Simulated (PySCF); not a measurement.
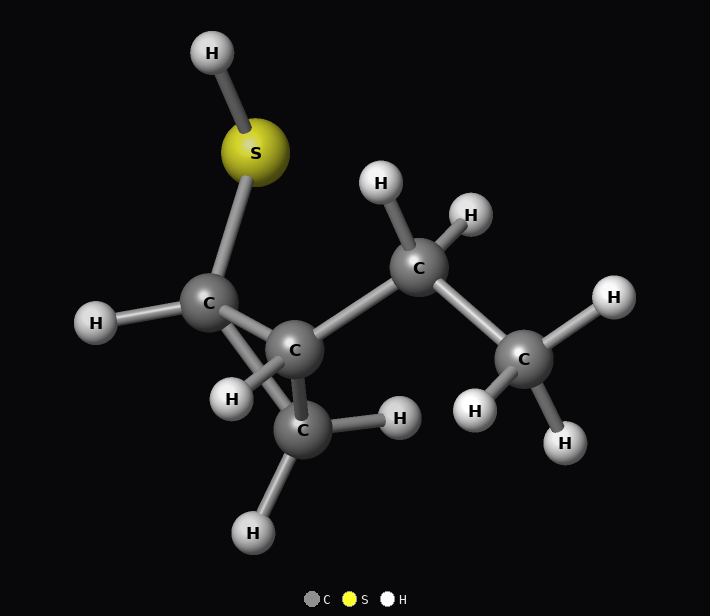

Rendered structure (ball-and-stick style). Every bond is drawn as one stick, whatever its order.

The geometry was computed by an optimisation with PBE0-D3(BJ)/def2-SVP. No frequency run is at hand to confirm it as a minimum.

Q: Give the formula.

A: C₅H₁₀S, 16 atoms: 5 carbon, 10 hydrogen and 1 sulfur.

Q: Name some functional groups or characteristic bonds that it holds.

A: Among them: thiol.

The PBE0-D3(BJ)/def2-SVP geometry optimisation behind this (16 atoms in its input) took 40 s (wall time) on one thread (processor not recorded).
